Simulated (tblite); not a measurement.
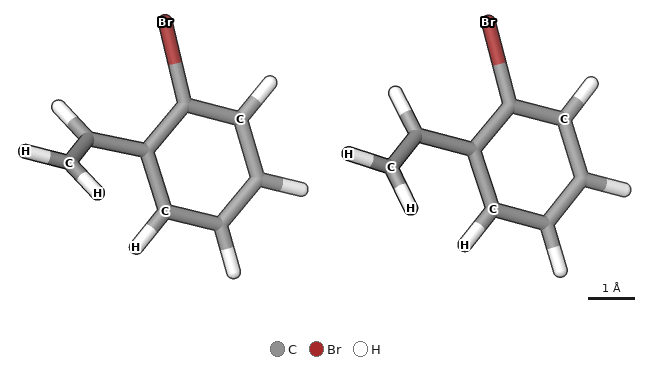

Two geometries of C$_{8}$H$_{7}$Br, drawn at one scale. One is the start of a relaxation, the other its converged end. Style: stick. Shown at a tilt.

Computed with GFN2-xTB geometry optimisation, gas phase in tblite. 

### Which geometry has the lower energy?

The right one is the relaxed one. The energy falls by 0.120 eV in 70 geometry steps. The atom that moves furthest after the best rigid fit is an H atom (0.52 Å). By element the largest moves are H 0.52 Å, C 0.17 Å, Br 0.13 Å. Near-neighbour distances that change, for instance: C–C 1.407 → 1.383 Å, C–C 1.418 → 1.397 Å, C–H 1.101 → 1.082 Å, C–C 1.343 → 1.326 Å. Bond angles that change, for instance: C–C–C 119.3° → 121.3°. Among other motions, torsion angles change about C–C by about 25°.

Timing: the GFN2-xTB geometry optimisation behind this (16 atoms in its input) took 0.42 s on one thread of Arm Neoverse V2, with a peak memory of 0.18 GiB. The host was shared with other jobs, which can slow a run.
